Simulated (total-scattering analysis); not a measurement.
# Amorphous 41AlN–59Al₂O₃ (mol %): G(r) peak by peak

Amorphous 41AlN–59Al₂O₃ (mol %) at 300 K, in a periodic box of 64 atoms; ab initio molecular dynamics, DFT, PBE, plane waves, PAW, Langevin thermostat, no spin, fixed volume, run in the unnamed code. The density is 3.02 g/cm³, the mean pressure −0.8 GPa. All curves are averages over 1.7 ps. That is long enough for bond lengths and angles, too short for slow changes of the network. How it was made: atoms packed at random with minimum distances, then run at 3300, 2050 and 1090 K in turn at this level with a cheaper basis. A quench of picoseconds leaves more of the melt's disorder than a real glass has.

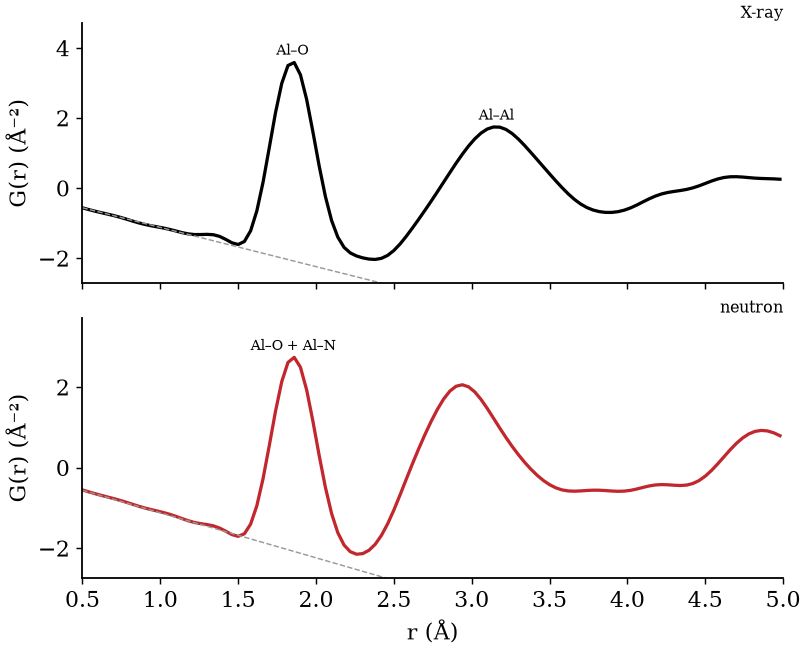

In the X-ray curve the peak at 1.85 Å comes mainly from Al–O pairs and that at 3.16 Å from Al–Al pairs. In the neutron curve the peak at 1.85 Å comes mainly from Al–O and Al–N pairs together. X-rays bring out Al–Al (30 % of their weight at Q = 0, 8 % for neutrons), neutrons N–O (21 % against 6 %). The dashed line is −4πρ₀r, with 0.0890 atoms per Å³; G(r) runs along it at small r, where there are no pairs. The curves include the broadening of a measurement up to Q = 20 Å⁻¹ with a Lorch window.

Unless a measurement is named, the values are calculated.

Measured cost: 4.4 min on 1 × NVIDIA GB200 with 16 threads of Arm Neoverse V2, shared host (unnamed code, dynamics of 1500 steps, PBE, Al27N7O30, 64 atoms, k-mesh 1×1×1, cutoff 420 eV).
